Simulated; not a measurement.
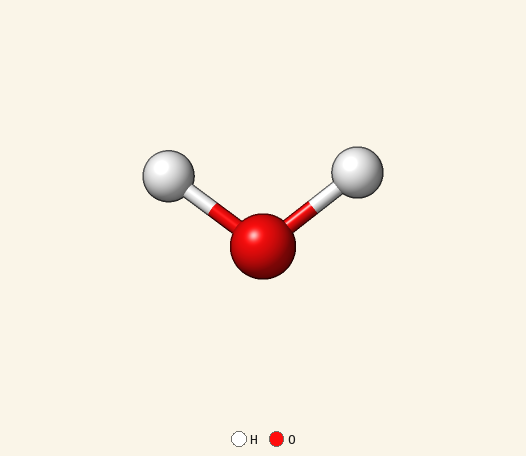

Sticks follow a distance rule. Harmonic vibrations computed with RKS PBE0-D4/def2-TZVP at a stationary point of the same level.

Is this a minimum or a saddle point?

Answer. A minimum: no imaginary frequency, and the lowest mode lies at 1622 cm⁻¹.

List the wavenumbers.

Answer. 3 modes: 1622, 3852, 3960 cm⁻¹.

Timing: the PBE0-D4/def2-TZVP vibrational analysis behind this (3 atoms in its input) took 0.6 s (wall time) on 4 threads of Arm Neoverse V2. The host was shared, so the time is rough. The program was a development build.
